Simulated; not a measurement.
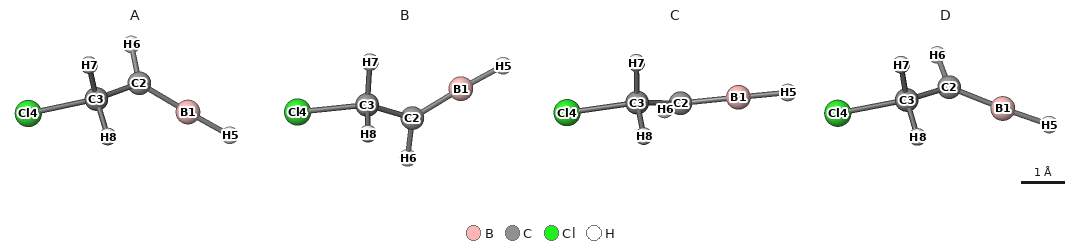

4 geometries from a converged minimum-energy path of C$_{2}$H$_{4}$BCl, shuffled. Style: ball-and-stick. Shown at a tilt.

Method: RHF/def2-SVP. Settings: 7 movable images; climbing image; force threshold 0.05 eV/Å; iteration limit 60; starting path by image-dependent pair potential.

Question: Which of them lies highest in energy?

Answer: C. In order along the path, whose images run from 0 to 8: B (image 1, +0.021 eV), C (image 4, +0.157 eV), D (image 7, +0.020 eV), A (image 8, 0.000 eV). The motion is a rotation about the C2–C3 bond by about 130°. No bond forms or breaks between the ends. Among the angles between lasting bonds that change up to the highest image: B1–C2–H6 116.0° → 111.8°, B1–C2–C3 128.1° → 132.0°.

Time and hardware: of two timed runs behind this, the shorter needed 95 s of wall time and the longer 1.9 min, on one thread of Intel Xeon at 2.5 GHz (Skylake/Cascade Lake). The hosts were shared, and the program was a development build.
